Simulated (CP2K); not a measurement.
**As2 (SMILES [As]#[As]): Pade/SZV-MOLOPT-SR-GTH (core potential)**

Aim: the energy change on altering one bond length of As2 at Pade/SZV-MOLOPT-SR-GTH (core potential), from 2 runs. 

The results are computed with CP2K 2026.2.

1 further run of the same task is left out (it didn't finish).

### Step 1. The system as given

As2 has 2 atoms, charge 0, and is taken as a singlet. SMILES: `[As]#[As]`. The coordinates come from a PBE0-D4/def2-TZVP relaxation.

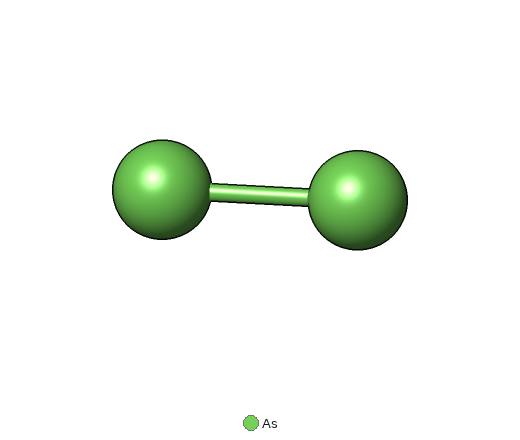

Viewed from a chosen angle; arsenic green.

### Step 2. The energy at Pade/SZV-MOLOPT-SR-GTH (core potential)

qs.inp

```
&FORCE_EVAL
    METHOD Quickstep
    &DFT
        BASIS_SET_FILE_NAME BASIS_MOLOPT
        POTENTIAL_FILE_NAME GTH_POTENTIALS
        CHARGE 0
        MULTIPLICITY 1
        &QS
            METHOD GPW
            EPS_DEFAULT 1.0E-10
        &END QS
        &MGRID
            CUTOFF 400
            REL_CUTOFF 50
            NGRIDS 4
        &END MGRID
        &POISSON
            PERIODIC NONE
            POISSON_SOLVER WAVELET
        &END POISSON
        &SCF
            SCF_GUESS ATOMIC
            EPS_SCF 1.0E-06
            MAX_SCF 150
            ADDED_MOS 10
            &DIAGONALIZATION
                ALGORITHM STANDARD
            &END DIAGONALIZATION
            &MIXING
                METHOD BROYDEN_MIXING
                ALPHA 0.3
                NBUFFER 8
            &END MIXING
        &END SCF
        &XC
            &XC_FUNCTIONAL PADE
            &END XC_FUNCTIONAL
        &END XC
        &PRINT
            &MOMENTS
                PERIODIC F
                REFERENCE COM
                MAX_MOMENT 1
            &END MOMENTS
            &MO ON
                ENERGIES T
                OCCUPATION_NUMBERS T
                NDIGITS 6
                &EACH
                    QS_SCF 0
                &END EACH
                ADD_LAST NUMERIC
            &END MO
            &HIRSHFELD OFF
            &END HIRSHFELD
        &END PRINT
    &END DFT
    &SUBSYS
        &CELL
            ABC [angstrom] 12.1 12.1 12.1
            PERIODIC NONE
        &END CELL
        &COORD
            UNIT bohr
            As     0.0000000     0.0000000     0.0046865
            As     0.0000000     0.0000000     3.9523433
        &END COORD
        &TOPOLOGY
            &CENTER_COORDINATES
            &END CENTER_COORDINATES
        &END TOPOLOGY
        &KIND As
            BASIS_SET SZV-MOLOPT-SR-GTH-q5
            POTENTIAL GTH-PADE-q5
        &END KIND
    &END SUBSYS
&END FORCE_EVAL

&GLOBAL
    PROJECT qs
    RUN_TYPE ENERGY
    PRINT_LEVEL MEDIUM
&END GLOBAL
```

Command:

```sh
$ OMP_NUM_THREADS=1 cp2k.psmp qs.inp > qs.out
```

The program printed:

```text
CP2K| version string:                                       CP2K version 2026.2
[...]
 GLOBAL| Method name                                                        CP2K
[...]
 GLOBAL| Run type                                                         ENERGY
[...]
 *** WARNING in qs_environment.F:2210 :: More added MOs requested than     ***
 *** available. The full set of unoccupied MOs will be used. Use           ***
 *** 'ADDED_MOS -1' to always use all available MOs and to get rid of this ***
[...]
 DFT| Spin restricted Kohn-Sham (RKS) calculation                            RKS
 DFT| Multiplicity                                                             1
[...]
 DFT| Charge                                                                   0
[...]
 FUNCTIONAL| PADE:
 QS| Method:                                                                 GPW
[...]
 QS| Density cutoff [a.u.]:                                                200.0
[...]
 QS| Relative density cutoff [a.u.]:                                        25.0
[...]
                             - Atoms:                                          2
[...]
                             - Spherical basis functions:                      8
[...]
 Number of electrons:                                                         10
[...]
     1 NoMix/Diag. 0.30E+00    2.1     0.81227123       -12.5059964435 -1.25E+01
[...]
    14 Broy./Diag. 0.30E+00    2.0     0.00000066       -12.5905892005  3.65E-06
  *** SCF run converged in    14 steps ***
[...]
  Overlap energy of the core charge distribution:               0.00000050389373
  Self energy of the core charge distribution:                -27.12449920902674
  Core Hamiltonian energy:                                      6.04186102973825
  Hartree energy:                                              11.50518018858862
  Exchange-correlation energy:                                 -3.01313171368579
  Total energy:                                               -12.59058920049194
[...]
                     Mulliken Population Analysis
 #  Atom  Element  Kind  Atomic population                           Net charge
       1     As       1          5.000000                             -0.000000
       2     As       1          5.000000                              0.000000
 # Total charge                             10.000000                 -0.000000
[...]
  Dipole moment [Debye]
    X=  0.1441404E-07 Y=  0.1441404E-07 Z=  0.4199012E-06  Total=      0.0000004
 ENERGY| Total FORCE_EVAL ( QS ) energy [hartree]            -12.590589200491936
[...]
```

Run time: 29 s. Hardware: 1 thread of Arm Neoverse V1, shared host; peak memory 2.1 GiB.

### Step 3. The distorted shape, same level

run.inp

```
&GLOBAL
 PROJECT run
 RUN_TYPE ENERGY
 PRINT_LEVEL MEDIUM
&END GLOBAL
&FORCE_EVAL
 METHOD Quickstep
 &DFT
  BASIS_SET_FILE_NAME BASIS_MOLOPT
  POTENTIAL_FILE_NAME GTH_POTENTIALS
  &QS
   METHOD GPW
   EPS_DEFAULT 1.0E-10
  &END QS
  &MGRID
   CUTOFF 400
   REL_CUTOFF 50
   NGRIDS 4
  &END MGRID
  &POISSON
   PERIODIC NONE
   POISSON_SOLVER WAVELET
  &END POISSON
  &SCF
   SCF_GUESS ATOMIC
   EPS_SCF 1.0E-06
   MAX_SCF 150
   ADDED_MOS 3
   &DIAGONALIZATION
    ALGORITHM STANDARD
   &END DIAGONALIZATION
   &MIXING
    METHOD DIRECT_P_MIXING
    ALPHA 0.4
   &END MIXING
  &END SCF
  &XC
   &XC_FUNCTIONAL PADE
   &END XC_FUNCTIONAL
  &END XC
  &PRINT
   &MOMENTS
    PERIODIC F
    REFERENCE COM
    MAX_MOMENT 1
   &END MOMENTS
   &MO ON
    ENERGIES T
    OCCUPATION_NUMBERS T
    NDIGITS 6
    &EACH
     QS_SCF 0
    &END EACH
    ADD_LAST NUMERIC
   &END MO
   &HIRSHFELD OFF
   &END HIRSHFELD
  &END PRINT
 &END DFT
 &SUBSYS
  &CELL
   ABC 12.7 12.7 12.7
   PERIODIC NONE
  &END CELL
  &COORD
   As     0.000000     0.000000    -0.624210
   As     0.000000     0.000000     2.091490
  &END COORD
  &TOPOLOGY
   &CENTER_COORDINATES
   &END CENTER_COORDINATES
  &END TOPOLOGY
  &KIND As
   BASIS_SET SZV-MOLOPT-SR-GTH-q5
   POTENTIAL GTH-PADE-q5
  &END KIND
 &END SUBSYS
&END FORCE_EVAL
```

Command:

```sh
$ OMP_NUM_THREADS=1 cp2k.psmp -i run.inp > run.out 2>&1
```

The program printed:

```text
CP2K| version string:                                       CP2K version 2026.2
[...]
 GLOBAL| Method name                                                        CP2K
[...]
 GLOBAL| Run type                                                         ENERGY
[...]
 DFT| Spin restricted Kohn-Sham (RKS) calculation                            RKS
 DFT| Multiplicity                                                             1
[...]
 DFT| Charge                                                                   0
[...]
 FUNCTIONAL| PADE:
 QS| Method:                                                                 GPW
[...]
 QS| Density cutoff [a.u.]:                                                200.0
[...]
 QS| Relative density cutoff [a.u.]:                                        25.0
[...]
                             - Atoms:                                          2
[...]
                             - Spherical basis functions:                      8
[...]
 Number of electrons:                                                         10
[...]
     1 P_Mix/Diag. 0.40E+00    2.5     0.91149949       -12.3772362576 -1.24E+01
[...]
    10 DIIS/Diag.  0.65E-07    1.8     0.00000009       -12.5290759870 -3.29E-12
  *** SCF run converged in    10 steps ***
[...]
  Overlap energy of the core charge distribution:               0.00000000001453
  Self energy of the core charge distribution:                -27.12449920902674
  Core Hamiltonian energy:                                      5.90722540043328
  Hartree energy:                                              11.60976342785248
  Exchange-correlation energy:                                 -2.92156560629063
  Total energy:                                               -12.52907598701709
[...]
                     Mulliken Population Analysis
 #  Atom  Element  Kind  Atomic population                           Net charge
       1     As       1          5.000000                              0.000000
       2     As       1          5.000000                             -0.000000
 # Total charge                             10.000000                  0.000000
[...]
  Dipole moment [Debye]
    X= -0.5483082E-10 Y= -0.5482621E-10 Z= -0.3176201E-08  Total=      0.0000000
 ENERGY| Total FORCE_EVAL ( QS ) energy [hartree]            -12.529075987017087
[...]
```

Run time: 22 s. Hardware: 1 thread of Arm Neoverse V1, shared host; peak memory 1.3 GiB.

### Step 4. Summary of results

At Pade/SZV-MOLOPT-SR-GTH (core potential):

| quantity | value |
| --- | --- |
| first shape: total energy | -12.59059 Eh |
| first shape: dipole moment | 0.00 D |
| first shape: HOMO energy | -6.37 eV |
| first shape: LUMO energy | -2.90 eV |
| first shape: HOMO–LUMO gap | 3.46 eV |
| distorted shape: total energy | -12.52908 Eh |
| distorted shape: dipole moment | 0.00 D |
| distorted shape: HOMO energy | -5.01 eV |
| distorted shape: LUMO energy | -3.60 eV |
| distorted shape: HOMO–LUMO gap | 1.40 eV |
| energy change with the As1–As2 bond stretched from 2.089 to 2.716 Å | 1.674 eV |

What this shows: With the As1–As2 bond stretched from 2.089 to 2.716 Å the energy rises by 1.67 eV (162 kJ/mol). The first shape isn't relaxed at this level, so the change isn't measured from a minimum. The minimal basis adds a large error of its own.
